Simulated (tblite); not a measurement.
**Geometry relaxation, with input and output: C3H10Ge2Si (part 1 of 2)**

C3H10Ge2Si, computed with GFN2-xTB geometry optimisation, gas phase (tblite 0.8.0).

It belongs to a series of runs on one base structure; here: H on Ge replaced by propynyl.

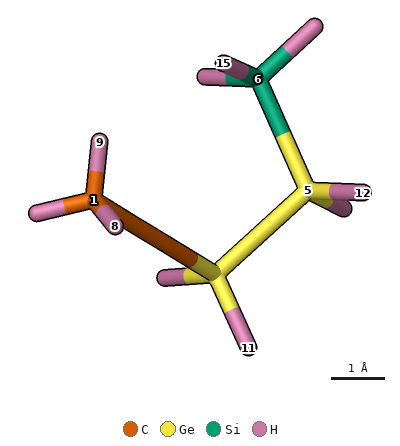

**Figure 1.** The starting structure (stick view, seen at a tilt; atoms are numbered from 1 in the order of the input). Sticks mark near contacts. Bond lengths as drawn: C–C 1.19 to 1.48 Å, C–Ge 1.91 Å, C–H 1.11 Å, Ge–Ge 2.40 Å, Ge–H 1.54 to 1.55 Å, Ge–Si 2.31 Å and H–Si 1.47 to 1.48 Å.

### Input
```
{"job": {"kind": "relax", "xc": "GFN2-xTB", "basis": "xTB"}, "charge": 0, "multiplicity": 1}
C      3.411900    -0.691800    -0.207400
C      2.179600     0.121000    -0.290300
C      1.188600     0.774800    -0.337800
Ge    -0.405200     1.818100    -0.442300
Ge    -2.121100     0.698000     0.815400
Si    -2.273300    -1.488800     0.072400
H      3.951500    -0.617600    -1.172800
H      4.053900    -0.305500     0.617500
H      3.140600    -1.750300    -0.006500
H     -0.849300     1.941900    -1.909300
H     -0.153300     3.214200     0.166700
H     -1.759300     0.709300     2.316100
H     -3.479500     1.422000     0.598600
H     -2.614300    -1.500600    -1.355600
H     -0.972700    -2.142300     0.267300
H     -3.305600    -2.193600     0.856700
```

The first line tells a small driver script what to run in tblite; the rest is the geometry in Å.

Machine: 1 CPU thread, shared host.

Run as:
```bash
OMP_NUM_THREADS=1 python <driver script> task.json out
```

### Output
```
step      E/eV     max force
  0    -463.46101    2.944
  1    -463.38894    5.416
  2    -463.54543    0.751
  3    -463.57110    0.487
  4    -463.60107    0.977
  5    -463.62486    0.745
  6    -463.64213    0.277
  7    -463.65163    0.209
  8    -463.65866    0.368
  9    -463.66657    0.344
 10    -463.67318    0.193
 11    -463.67728    0.126
 12    -463.67936    0.134
 13    -463.68090    0.143
 14    -463.68270    0.098
 15    -463.68436    0.111
 16    -463.68553    0.100
 17    -463.68617    0.053
 18    -463.68648    0.037
 19    -463.68671    0.057
 20    -463.68702    0.085
 21    -463.68743    0.088
 22    -463.68786    0.054
 23    -463.68821    0.043
 24    -463.68850    0.064
 25    -463.68890    0.106
 26    -463.68954    0.134
 27    -463.69036    0.117
 28    -463.69105    0.058
 29    -463.69149    0.047
 30    -463.69182    0.062
 31    -463.69226    0.096
 32    -463.69290    0.113
 33    -463.69369    0.098
 34    -463.69453    0.072
 35    -463.69539    0.077
 36    -463.69620    0.075
 37    -463.69678    0.074
 38    -463.69705    0.047
 39    -463.69716    0.025
 40    -463.69725    0.025
 41    -463.69736    0.029
 42    -463.69749    0.034
 43    -463.69762    0.028
 44    -463.69772    0.023
 45    -463.69779    0.023
 46    -463.69783    0.019
 47    -463.69787    0.016
 48    -463.69790    0.015
 49    -463.69795    0.016
 50    -463.69801    0.023
 51    -463.69809    0.026
 52    -463.69819    0.023
 53    -463.69829    0.022
 54    -463.69838    0.026
 55    -463.69846    0.027
 56    -463.69854    0.026
 57    -463.69863    0.024
 58    -463.69873    0.022
 59    -463.69884    0.028
 60    -463.69894    0.032
 61    -463.69904    0.030
 62    -463.69914    0.022
 63    -463.69923    0.022
 64    -463.69931    0.024
 65    -463.69938    0.022
 66    -463.69942    0.021
 67    -463.69947    0.019
 68    -463.69953    0.027
 69    -463.69964    0.040
 70    -463.69977    0.039
 71    -463.69988    0.027
 72    -463.69994    0.027
 73    -463.69998    0.026
 74    -463.70006    0.031
 75    -463.70019    0.046
 76    -463.70037    0.045
 77    -463.70050    0.027
 78    -463.70055    0.017
 79    -463.70057    0.014
 80    -463.70060    0.019
 81    -463.70066    0.030
 82    -463.70076    0.037
 83    -463.70090    0.033
 84    -463.70101    0.025
 85    -463.70106    0.017
 86    -463.70109    0.017
 87    -463.70112    0.023
 88    -463.70119    0.029
 89    -463.70129    0.033
 90    -463.70140    0.029
 91    -463.70147    0.018
 92    -463.70152    0.013
 93    -463.70156    0.021
 94    -463.70160    0.023
 95    -463.70164    0.015
 96    -463.70167    0.013
 97    -463.70169    0.010
 98    -463.70171    0.013
 99    -463.70172    0.011
100    -463.70173    0.005
```

### Trajectory as extended XYZ (Å, eV, eV/Å), 14 of the 101 frames kept, from step=0 to step=100
```
16
Properties=species:S:1:pos:R:3:forces:R:3 step=0 energy=-463.46101
C     3.4119   -0.6918   -0.2074   -0.4160   0.2760   0.0660
C     2.1796    0.1210   -0.2903    2.4540  -1.6130   0.2030
C     1.1886    0.7748   -0.3378   -1.7090   1.3570  -0.2750
Ge   -0.4052    1.8181   -0.4423   -0.3990   0.1120   0.3940
Ge   -2.1211    0.6980    0.8154    0.0010   0.0840  -0.1150
Si   -2.2733   -1.4888    0.0724   -0.1820  -0.2810   0.1440
H     3.9515   -0.6176   -1.1728   -0.2430  -0.0930   0.5960
H     4.0539   -0.3055    0.6175   -0.4330  -0.3090  -0.6160
H     3.1406   -1.7503   -0.0065    0.2340   0.6600  -0.1300
H    -0.8493    1.9419   -1.9093    0.3250   0.1030   0.2970
H    -0.1533    3.2142    0.1667    0.1680  -0.2750  -0.4180
H    -1.7593    0.7093    2.3161   -0.3070   0.2330  -0.3250
H    -3.4795    1.4220    0.5986    0.4480  -0.0910   0.3610
H    -2.6143   -1.5006   -1.3556    0.0070  -0.0950   0.0870
H    -0.9727   -2.1423    0.2673   -0.1110  -0.0420  -0.0580
H    -3.3056   -2.1936    0.8567    0.1640  -0.0250  -0.2110
16
Properties=species:S:1:pos:R:3:forces:R:3 step=8 energy=-463.65866
C     3.3809   -0.6734   -0.2094    0.0880  -0.0490   0.0120
C     2.1737    0.1281   -0.2811   -0.0190   0.0440  -0.0460
C     1.1888    0.8231   -0.3706    0.3080  -0.1950   0.0520
Ge   -0.4239    1.8071   -0.3929   -0.0320   0.1610  -0.0150
Ge   -2.1191    0.6653    0.7953   -0.0280   0.0350   0.0380
Si   -2.2855   -1.5229    0.0779   -0.0490  -0.1910  -0.0140
H     3.9390   -0.6204   -1.1472   -0.1090   0.0490   0.0230
H     4.0301   -0.3139    0.5917   -0.0860   0.0350  -0.0170
H     3.1434   -1.7214   -0.0120   -0.0810   0.0890  -0.0130
H    -0.7775    1.9706   -1.8453    0.0160   0.0320  -0.1110
H    -0.1028    3.1951    0.0859    0.0880   0.0950   0.0060
H    -1.8293    0.7744    2.2652    0.0010   0.0590   0.1370
H    -3.4106    1.4303    0.6829   -0.0530   0.0970   0.0190
H    -2.6190   -1.5309   -1.3440   -0.0370  -0.0660  -0.0590
H    -0.9872   -2.1669    0.2568    0.0260  -0.0910  -0.0010
H    -3.3086   -2.2353    0.8353   -0.0330  -0.1030  -0.0110
16
Properties=species:S:1:pos:R:3:forces:R:3 step=15 energy=-463.68436
C     3.3781   -0.6695   -0.2108    0.0500  -0.0270   0.0070
C     2.1812    0.1364   -0.2866   -0.0380   0.0380  -0.0030
C     1.2006    0.8340   -0.3645   -0.0080   0.0150   0.0130
Ge   -0.4112    1.8312   -0.3902   -0.0780   0.0690  -0.0380
Ge   -2.1252    0.6592    0.8057    0.0680  -0.0090  -0.0330
Si   -2.2980   -1.5621    0.0778   -0.0210   0.0220   0.0320
H     3.9270   -0.6143   -1.1484    0.0290   0.0080  -0.0700
H     4.0179   -0.3080    0.5913    0.0440   0.0350   0.0570
H     3.1243   -1.7088   -0.0129   -0.0450  -0.0640   0.0060
H    -0.7471    1.9920   -1.8619    0.0260   0.0100   0.0520
H    -0.0519    3.2279    0.0686    0.0100  -0.0250   0.0000
H    -1.8461    0.8081    2.2881    0.0180  -0.0190  -0.0050
H    -3.4051    1.4621    0.7061   -0.0210   0.0060  -0.0310
H    -2.6338   -1.5725   -1.3488   -0.0120  -0.0250   0.0320
H    -0.9962   -2.2114    0.2519   -0.0440  -0.0190   0.0030
H    -3.3222   -2.2952    0.8231    0.0230  -0.0160  -0.0230
16
Properties=species:S:1:pos:R:3:forces:R:3 step=23 energy=-463.68821
C     3.3787   -0.6662   -0.2105   -0.0060   0.0020  -0.0080
C     2.1850    0.1470   -0.2860   -0.0190   0.0220   0.0130
C     1.2015    0.8414   -0.3557   -0.0100   0.0300  -0.0120
Ge   -0.4069    1.8457   -0.3917   -0.0040   0.0110  -0.0190
Ge   -2.1136    0.6629    0.7952    0.0040  -0.0410  -0.0070
Si   -2.3073   -1.5630    0.0883   -0.0080  -0.0300  -0.0040
H     3.9238   -0.6126   -1.1520    0.0250  -0.0060  -0.0110
H     4.0205   -0.3055    0.5929    0.0120  -0.0200   0.0000
H     3.1085   -1.7037   -0.0158    0.0190  -0.0150   0.0140
H    -0.7340    2.0111   -1.8601    0.0100   0.0110   0.0000
H    -0.0385    3.2348    0.0715   -0.0010   0.0130   0.0240
H    -1.8349    0.8016    2.2787    0.0060   0.0010  -0.0050
H    -3.3998    1.4570    0.6902   -0.0100   0.0060  -0.0090
H    -2.6484   -1.5920   -1.3346   -0.0160   0.0030  -0.0190
H    -1.0182   -2.2336    0.2578    0.0180  -0.0090   0.0130
H    -3.3240   -2.3160    0.8204   -0.0200   0.0220   0.0310
16
Properties=species:S:1:pos:R:3:forces:R:3 step=31 energy=-463.69226
C     3.3774   -0.6601   -0.2113   -0.0130   0.0090   0.0010
C     2.1931    0.1696   -0.2793   -0.0110   0.0050  -0.0070
C     1.2157    0.8724   -0.3561   -0.0140   0.0220  -0.0040
Ge   -0.4001    1.8703   -0.3928    0.0700  -0.0470  -0.0460
Ge   -2.0989    0.6429    0.7620    0.0120  -0.0230   0.0150
Si   -2.3245   -1.5941    0.0957   -0.0050   0.0400   0.0150
H     3.9203   -0.6117   -1.1544    0.0130  -0.0020  -0.0160
H     4.0302   -0.3159    0.5900    0.0060   0.0120   0.0130
H     3.0954   -1.6946   -0.0174    0.0000  -0.0190   0.0010
H    -0.7066    2.0615   -1.8635    0.0080   0.0150   0.0100
H    -0.0354    3.2498    0.1028   -0.0270   0.0070   0.0260
H    -1.8104    0.7864    2.2432   -0.0190   0.0090   0.0060
H    -3.3859    1.4343    0.6554   -0.0260   0.0150   0.0130
H    -2.6873   -1.6189   -1.3220    0.0030  -0.0460  -0.0130
H    -1.0416   -2.2724    0.2806    0.0010  -0.0250  -0.0200
H    -3.3490   -2.3106    0.8557    0.0000   0.0270   0.0060
16
Properties=species:S:1:pos:R:3:forces:R:3 step=38 energy=-463.69705
C     3.3798   -0.6552   -0.2121    0.0100  -0.0010  -0.0080
C     2.2081    0.1915   -0.2796    0.0130  -0.0040  -0.0160
C     1.2503    0.9196   -0.3665   -0.0160  -0.0160   0.0010
Ge   -0.3777    1.8904   -0.4074   -0.0150  -0.0050   0.0440
Ge   -2.0746    0.6276    0.7230   -0.0250   0.0140  -0.0070
Si   -2.3443   -1.6174    0.1047    0.0030   0.0020  -0.0050
H     3.9204   -0.6135   -1.1572    0.0200  -0.0010  -0.0070
H     4.0399   -0.3215    0.5880   -0.0030   0.0060   0.0050
H     3.0843   -1.6868   -0.0207   -0.0050   0.0020   0.0080
H    -0.6623    2.1415   -1.8707   -0.0010   0.0030  -0.0120
H    -0.0660    3.2537    0.1643   -0.0030   0.0050   0.0040
H    -1.7991    0.7756    2.2075    0.0020   0.0030  -0.0040
H    -3.3743    1.4083    0.6259    0.0250   0.0020  -0.0070
H    -2.7295   -1.6989   -1.3056    0.0000  -0.0100   0.0010
H    -1.0836   -2.3382    0.2867   -0.0020  -0.0020  -0.0020
H    -3.3789   -2.2676    0.9084   -0.0030   0.0020   0.0060
16
Properties=species:S:1:pos:R:3:forces:R:3 step=46 energy=-463.69783
C     3.3837   -0.6529   -0.2161    0.0010   0.0010   0.0010
C     2.2131    0.1950   -0.2901   -0.0010  -0.0030   0.0010
C     1.2483    0.9151   -0.3659    0.0030   0.0070  -0.0030
Ge   -0.3771    1.8920   -0.4015    0.0020  -0.0040   0.0120
Ge   -2.0760    0.6251    0.7159   -0.0070   0.0140  -0.0100
Si   -2.3483   -1.6219    0.1050   -0.0020   0.0000  -0.0010
H     3.9316   -0.6170   -1.1575    0.0030  -0.0020   0.0000
H     4.0390   -0.3180    0.5875    0.0010   0.0110   0.0010
H     3.0829   -1.6821   -0.0196    0.0060  -0.0040  -0.0060
H    -0.6547    2.1533   -1.8649   -0.0040   0.0020  -0.0080
H    -0.0718    3.2549    0.1777    0.0090  -0.0160   0.0040
H    -1.7980    0.7753    2.1992   -0.0060  -0.0030   0.0060
H    -3.3693    1.4130    0.6164    0.0030   0.0000  -0.0040
H    -2.7367   -1.7169   -1.3033   -0.0050   0.0000  -0.0010
H    -1.0908   -2.3479    0.2870    0.0010   0.0030   0.0050
H    -3.3835   -2.2581    0.9189   -0.0050  -0.0060   0.0040
```

The GFN2-xTB geometry optimisation behind this (16 atoms in its input) took 1.2 s (wall time) on one thread of Arm Neoverse N1, with a peak memory of 0.18 GiB. The machine was shared, so the time is rough.
